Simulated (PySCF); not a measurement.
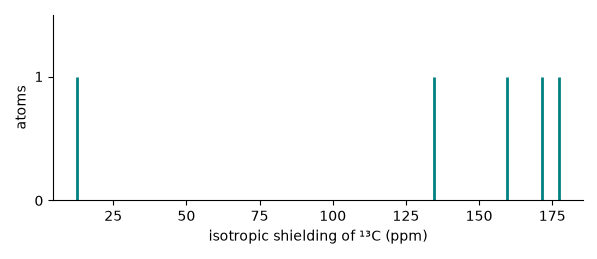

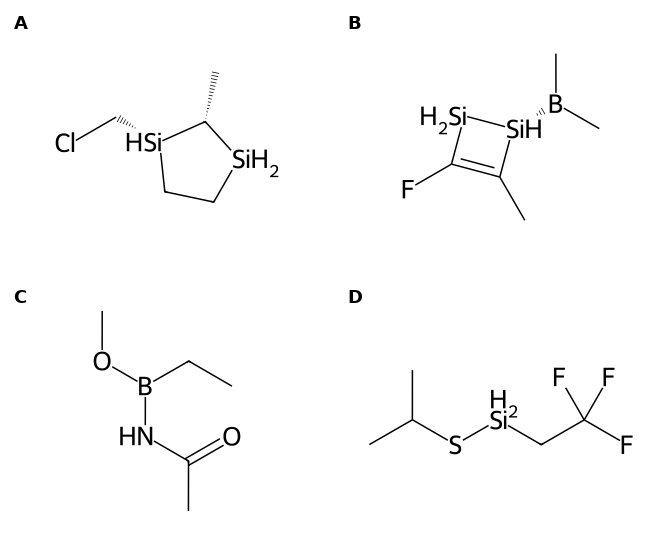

The sticks are computed shieldings of one of the molecules, for one fixed geometry (GFN2-xTB) with near-equal lines merged to their mean. Low shielding means a high chemical shift. Method: GIAO PBE0/pcSseg-1 NMR shielding, non-relativistic, gas phase (PySCF 2.14.0).

> Which molecule gives this pattern?

C, `CCB(NC(C)=O)OC`. Its 5 C atoms give lines at 12.7, 134.8, 159.7, 171.5, 177.2 ppm.

The geometry is semi-empirical. Around B, Si such bond lengths and angles can be off by a tenth of an ångström or more and by several degrees, and values that hang on the shape move with them.

Run times: 4 timed runs behind this (PBE0/pcSseg-1 NMR shielding; inputs of 21 atoms) took 77 to 99 s of wall time each, on one thread of Arm Neoverse N1. The hosts were shared with other jobs, which can slow a run.
